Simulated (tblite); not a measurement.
# C3H9FO3Si2: geometry relaxation

System: C3H9FO3Si2.
Method: GFN2-xTB geometry optimisation, gas phase (tblite 0.8.0).

It belongs to a series of runs on one base structure; here: H on C replaced by OC2H5.

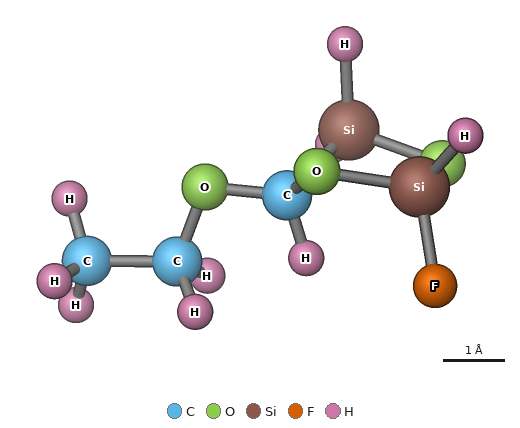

The starting structure (ball-and-stick view, seen at a tilt).

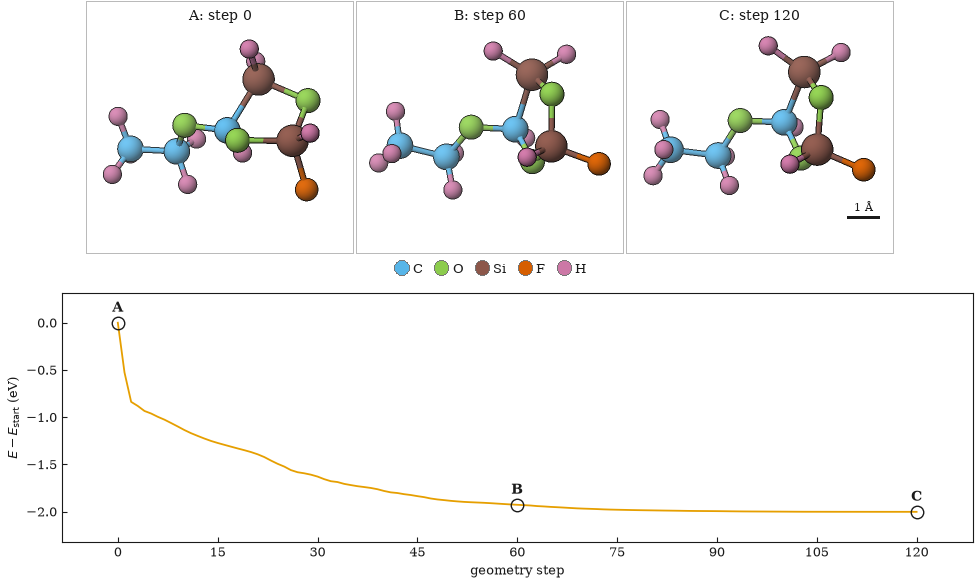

Frames of the relaxation (ball-and-stick view, seen at a tilt) above the curves, on which the letters mark them (steps are counted from 0).

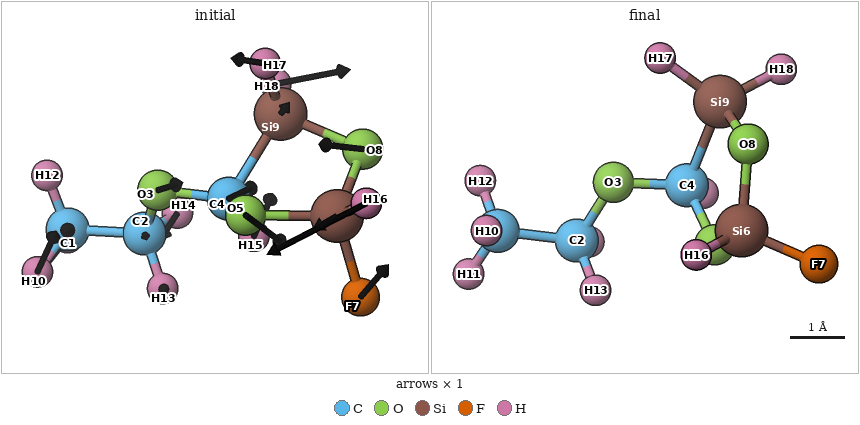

Before (left) and after (right) the relaxation, at one scale (ball-and-stick view, seen at a tilt). The black arrows give the displacements, at true length. The largest move after the best rigid fit is that of H16, 2.14 Å. By element the largest moves are H 2.14 Å, O 1.83 Å, C 1.17 Å, F 1.06 Å, Si 0.56 Å. Among the contacts that change: O5–Si6 1.724 → 1.614 Å, Si6–O8 1.736 → 1.635 Å, Si6–F7 1.692 → 1.594 Å, O8–Si9 1.720 → 1.632 Å. Among the angles that change: Si6–O8–Si9 99.3° → 116.4°, Si9–C4–H15 104.5° → 118.6°, C4–O5–Si6 102.9° → 116.5°. The energy falls by 2.002 eV in 120 geometry steps. Largest force component: 3.1 eV/Å at the start, 0.008 eV/Å at the end. (Atoms are counted from 1 in the order of the input.)

The input that produced these results follows, with the program's output.

### The input
```
{"job": {"kind": "relax", "xc": "GFN2-xTB", "basis": "xTB"}, "charge": 0, "multiplicity": 1}
C      3.106100    -0.173200    -0.076300
C      1.623200    -0.504200    -0.044400
O      0.839200     0.598400    -0.311000
C     -0.473100     0.172300    -0.254500
O     -1.275300     0.444100    -1.310800
Si    -2.804300    -0.166300    -0.799600
F     -2.776900    -1.824600    -1.133600
O     -2.906500     0.141900     0.906000
Si    -1.443200     1.021300     1.116400
H      3.506800    -0.393800    -1.059000
H      3.602500    -0.842100     0.668900
H      3.229900     0.897900     0.218200
H      1.380600    -1.386200    -0.650100
H      1.399600    -0.830600     1.017000
H     -0.509200    -0.907800     0.007400
H     -3.897600     0.492300    -1.504500
H     -1.760700     2.417600     0.768300
H     -0.850000     0.849300     2.430200
```

The first line tells a small driver script what to run in tblite; the rest is the geometry in Å.

Launched with:
```bash
OMP_NUM_THREADS=1 python <driver script> task.json out
```

### The program's output
```
step      E/eV     max force
  0    -858.51867    3.535
  1    -859.04449    2.271
  2    -859.35631    0.838
  3    -859.39992    0.631
  4    -859.45283    0.588
  5    -859.47970    0.424
  6    -859.51443    0.529
  7    -859.54480    0.432
  8    -859.58042    0.528
  9    -859.61695    0.602
 10    -859.65469    0.614
 11    -859.68809    0.598
 12    -859.71702    0.405
 13    -859.74468    0.373
 14    -859.77017    0.360
 15    -859.79168    0.373
 16    -859.81124    0.374
 17    -859.83056    0.398
 18    -859.84962    0.351
 19    -859.86803    0.313
 20    -859.88778    0.392
 21    -859.91144    0.466
 22    -859.94077    0.514
 23    -859.97774    0.506
 24    -860.01211    0.604
 25    -860.04143    0.802
 26    -860.07891    0.486
 27    -860.10142    0.277
 28    -860.11262    0.330
 29    -860.12728    0.299
 30    -860.14732    0.436
 31    -860.17469    0.451
 32    -860.19655    0.401
 33    -860.20533    0.537
 34    -860.22478    0.313
 35    -860.23750    0.230
 36    -860.24931    0.218
 37    -860.25825    0.226
 38    -860.26794    0.268
 39    -860.28131    0.266
 40    -860.29992    0.340
 41    -860.31468    0.282
 42    -860.32155    0.492
 43    -860.33378    0.254
 44    -860.34268    0.199
 45    -860.35461    0.216
 46    -860.36504    0.249
 47    -860.37951    0.234
 48    -860.38956    0.249
 49    -860.39669    0.355
 50    -860.40431    0.203
 51    -860.41035    0.128
 52    -860.41553    0.131
 53    -860.41916    0.118
 54    -860.42220    0.120
 55    -860.42524    0.133
 56    -860.42915    0.128
 57    -860.43370    0.176
 58    -860.43820    0.172
 59    -860.44245    0.150
 60    -860.44625    0.159
 61    -860.44992    0.162
 62    -860.45378    0.140
 63    -860.45996    0.177
 64    -860.46369    0.142
 65    -860.46841    0.154
 66    -860.47194    0.181
 67    -860.47581    0.181
 68    -860.48008    0.178
 69    -860.48406    0.142
 70    -860.48690    0.103
 71    -860.48918    0.157
 72    -860.49178    0.145
 73    -860.49477    0.110
 74    -860.49694    0.111
 75    -860.49862    0.113
 76    -860.50004    0.115
 77    -860.50157    0.105
 78    -860.50294    0.086
 79    -860.50405    0.085
 80    -860.50510    0.100
 81    -860.50618    0.098
 82    -860.50722    0.079
 83    -860.50817    0.086
 84    -860.50916    0.086
 85    -860.51023    0.093
 86    -860.51123    0.071
 87    -860.51193    0.055
 88    -860.51242    0.060
 89    -860.51289    0.062
 90    -860.51348    0.073
 91    -860.51428    0.085
 92    -860.51519    0.075
 93    -860.51597    0.059
 94    -860.51660    0.055
 95    -860.51700    0.044
 96    -860.51733    0.047
 97    -860.51767    0.044
 98    -860.51806    0.051
 99    -860.51844    0.049
100    -860.51882    0.048
101    -860.51922    0.046
102    -860.51965    0.042
103    -860.51995    0.030
104    -860.52008    0.020
105    -860.52014    0.018
106    -860.52021    0.018
107    -860.52033    0.019
108    -860.52041    0.022
109    -860.52047    0.020
110    -860.52052    0.016
111    -860.52057    0.015
112    -860.52063    0.015
113    -860.52067    0.013
114    -860.52070    0.011
115    -860.52072    0.010
116    -860.52074    0.011
117    -860.52077    0.011
118    -860.52079    0.012
119    -860.52082    0.010
120    -860.52083    0.008
```

### Trajectory as extended XYZ (Å, eV, eV/Å), 6 of the 121 frames kept, from step=0 to step=120
```
18
Properties=species:S:1:pos:R:3:forces:R:3 step=0 energy=-858.51867
C     3.1061   -0.1732   -0.0763    0.3070  -0.0110   0.6980
C     1.6232   -0.5042   -0.0444    1.1070  -0.8570   1.6200
O     0.8392    0.5984   -0.3110    0.0020  -0.0660  -1.1820
C    -0.4731    0.1723   -0.2545    0.0390   0.0870   2.7620
O    -1.2753    0.4441   -1.3108   -3.1110  -1.0730  -1.2900
Si   -2.8043   -0.1663   -0.7996    0.0730  -0.5570  -0.1180
F    -2.7769   -1.8246   -1.1336   -0.0120   2.0410   0.6590
O    -2.9065    0.1419    0.9060    1.8570   0.1800  -2.6990
Si   -1.4432    1.0213    1.1164   -1.1110   0.5210   1.4270
H     3.5068   -0.3938   -1.0590    0.1910   0.3670   0.0040
H     3.6025   -0.8421    0.6689   -0.1420   0.7100  -0.6450
H     3.2299    0.8979    0.2182    0.0780  -1.0130  -0.3720
H     1.3806   -1.3862   -0.6501    0.0750   0.2070  -0.3870
H     1.3996   -0.8306    1.0170    0.0060   0.1690  -0.4410
H    -0.5092   -0.9078    0.0074    0.1630   0.1120  -0.4420
H    -3.8976    0.4923   -1.5045    0.5690  -0.3010   0.2690
H    -1.7607    2.4176    0.7683    0.1380  -0.3530   0.0640
H    -0.8500    0.8493    2.4302   -0.2260  -0.1620   0.0740
18
Properties=species:S:1:pos:R:3:forces:R:3 step=24 energy=-860.01211
C     3.2272   -0.0357   -0.1835   -0.4210  -0.0900  -0.0650
C     1.7940   -0.5808   -0.0224   -0.0320   0.0460   0.0660
O     0.7766    0.3872   -0.3328    0.3280  -0.0230  -0.1150
C    -0.5243   -0.0341   -0.0359    0.4130  -0.0990  -0.0950
O    -1.3195   -0.1982   -1.2126   -0.1570  -0.1170  -0.0570
Si   -2.9222   -0.1267   -0.9680    0.1930  -0.0210   0.1560
F    -3.4608   -1.6229   -0.6609    0.0550   0.5190  -0.1350
O    -3.0007    0.7176    0.4392    0.3110  -0.0280   0.0560
Si   -1.5586    1.0772    1.1554   -0.4050   0.0180   0.1250
H     3.5215    0.0091   -1.2394   -0.1120   0.0380   0.3860
H     3.9019   -0.7183    0.3619   -0.2690   0.4230  -0.3370
H     3.2728    0.9700    0.2537    0.0650  -0.3820  -0.1680
H     1.6417   -1.5034   -0.6187    0.0890   0.3570   0.1000
H     1.6682   -0.8307    1.0422   -0.0180  -0.1470  -0.0090
H    -0.4403   -1.0431    0.3960   -0.1650  -0.0430   0.1780
H    -3.6638    0.5944   -1.9695    0.1430  -0.2240   0.0660
H    -1.3912    2.5356    1.1236    0.0340  -0.3770  -0.0860
H    -1.5313    0.4092    2.4601   -0.0500   0.1480  -0.0680
18
Properties=species:S:1:pos:R:3:forces:R:3 step=48 energy=-860.38956
C     2.9475    0.2018   -0.3946   -0.0070   0.0880  -0.0790
C     1.7738   -0.6988   -0.0299    0.0390   0.0830   0.0400
O     0.6215    0.1299    0.0456    0.0500   0.0510   0.0650
C    -0.5612   -0.4671    0.4731    0.0000   0.1160   0.0320
O    -1.3264   -0.9409   -0.6315   -0.1520   0.0220   0.0440
Si   -2.6221   -0.0663   -1.0709    0.1580  -0.1760  -0.0770
F    -3.9339   -0.9597   -0.8584    0.0670   0.0190  -0.0480
O    -2.6603    1.1088    0.0626   -0.0360  -0.0640  -0.0580
Si   -1.5539    0.9950    1.2560   -0.0860   0.1170   0.0990
H     2.8293    0.6053   -1.3942   -0.0570  -0.0940  -0.1370
H     3.9003   -0.3239   -0.3371   -0.1820  -0.0150   0.0550
H     2.9513    1.0532    0.2821    0.0930  -0.0850   0.1040
H     1.6088   -1.4997   -0.7656    0.1220   0.0600   0.0830
H     1.9525   -1.1378    0.9686   -0.0500  -0.1000  -0.1890
H    -0.3356   -1.3376    1.1045   -0.1150  -0.0010  -0.0350
H    -2.5963    0.4608   -2.4121    0.0390  -0.0040   0.1840
H    -0.7176    2.1775    1.2012    0.0020   0.0490   0.0230
H    -2.2863    0.7058    2.4888    0.1160  -0.0650  -0.1080
18
Properties=species:S:1:pos:R:3:forces:R:3 step=72 energy=-860.49178
C     2.8733    0.1744   -0.4796   -0.0030  -0.0200  -0.0190
C     1.6885   -0.6947   -0.0927    0.0050  -0.0240   0.0550
O     0.6371    0.1886    0.2810   -0.0230  -0.0270  -0.0030
C    -0.5473   -0.4000    0.6918   -0.0510   0.0110  -0.0550
O    -1.2344   -0.9985   -0.4085   -0.0040   0.0450   0.0420
Si   -2.4231   -0.1290   -1.0716   -0.0080  -0.0520  -0.0100
F    -3.7192   -1.0472   -1.2009    0.0060  -0.0500  -0.0040
O    -2.7304    0.9908    0.0806    0.0470  -0.0010  -0.0160
Si   -1.6459    1.0728    1.2941    0.0620  -0.0330  -0.0030
H     2.6809    0.6653   -1.4280    0.0210   0.0360  -0.0250
H     3.7737   -0.4272   -0.5592    0.0100   0.0060  -0.0220
H     3.0096    0.9384    0.2841    0.0450  -0.0710  -0.0490
H     1.3702   -1.3522   -0.9155    0.0090   0.1350   0.0510
H     1.9500   -1.3304    0.7679   -0.0660   0.0090   0.0150
H    -0.3518   -1.2183    1.3999   -0.0020  -0.0280  -0.0240
H    -2.1300    0.5040   -2.3295    0.0010  -0.0010   0.0140
H    -0.8920    2.2992    1.1266    0.0020   0.0400   0.0530
H    -2.3180    0.7703    2.5479   -0.0520   0.0240   0.0010
18
Properties=species:S:1:pos:R:3:forces:R:3 step=96 energy=-860.51733
C     2.8730    0.1477   -0.5204   -0.0080   0.0010   0.0000
C     1.6503   -0.6465   -0.0957   -0.0130  -0.0050  -0.0130
O     0.6434    0.2530    0.3568    0.0110  -0.0400   0.0220
C    -0.5364   -0.3590    0.7553   -0.0100  -0.0090  -0.0070
O    -1.1794   -0.9943   -0.3456   -0.0160   0.0030  -0.0050
Si   -2.3524   -0.1621   -1.0793   -0.0060   0.0060  -0.0070
F    -3.6182   -1.1239   -1.2131    0.0200   0.0180   0.0200
O    -2.6781    1.0089    0.0158   -0.0010  -0.0040  -0.0060
Si   -1.6910    1.0847    1.3132   -0.0030   0.0060  -0.0140
H     2.6515    0.7582   -1.3912   -0.0300  -0.0050   0.0150
H     3.6831   -0.5351   -0.7602    0.0160   0.0060  -0.0180
H     3.1827    0.8007    0.2900    0.0210   0.0120   0.0200
H     1.2573   -1.2376   -0.9318    0.0160  -0.0120  -0.0010
H     1.9065   -1.3346    0.7249   -0.0200   0.0080  -0.0030
H    -0.3333   -1.1657    1.4764    0.0200   0.0000  -0.0180
H    -2.0443    0.4328   -2.3522    0.0120  -0.0120   0.0200
H    -0.9385    2.3226    1.2551   -0.0290   0.0190   0.0050
H    -2.4849    0.7567    2.4902    0.0190   0.0080  -0.0110
18
Properties=species:S:1:pos:R:3:forces:R:3 step=120 energy=-860.52083
C     2.8512    0.1561   -0.5295    0.0010  -0.0010   0.0000
C     1.6443   -0.6559   -0.0936   -0.0020   0.0000   0.0000
O     0.6420    0.2369    0.3800    0.0000   0.0030   0.0000
C    -0.5396   -0.3704    0.7803    0.0030  -0.0010   0.0010
O    -1.1819   -1.0147   -0.3148    0.0040   0.0000  -0.0040
Si   -2.3213   -0.1675   -1.0828   -0.0050   0.0020   0.0020
F    -3.6097   -1.0974   -1.2151   -0.0020  -0.0070   0.0000
O    -2.6399    1.0281   -0.0142   -0.0030   0.0050  -0.0010
Si   -1.6872    1.0918    1.3092    0.0010  -0.0020  -0.0040
H     2.5753    0.8257   -1.3391   -0.0020   0.0060   0.0000
H     3.6404   -0.5091   -0.8690   -0.0020   0.0000   0.0000
H     3.2168    0.7511    0.3027    0.0040   0.0010   0.0030
H     1.2450   -1.2399   -0.9316    0.0000  -0.0080  -0.0020
H     1.9136   -1.3509    0.7161   -0.0020  -0.0050   0.0030
H    -0.3382   -1.1713    1.5079    0.0040   0.0030   0.0000
H    -1.9682    0.3899   -2.3600    0.0020   0.0040   0.0030
H    -0.9464    2.3372    1.2722    0.0020  -0.0060  -0.0050
H    -2.5051    0.7664    2.4696   -0.0020   0.0030   0.0040
```

### Summary

| quantity | value |
| --- | --- |
| outcome | converged |
| total energy | −860.5208 eV |
| hardware | 1 CPU thread, shared host |
| wall time | 1.8 s |
| peak memory | 0.18 GiB |

Hardware used: one thread of Arm Neoverse N1. The machine was shared with other jobs.
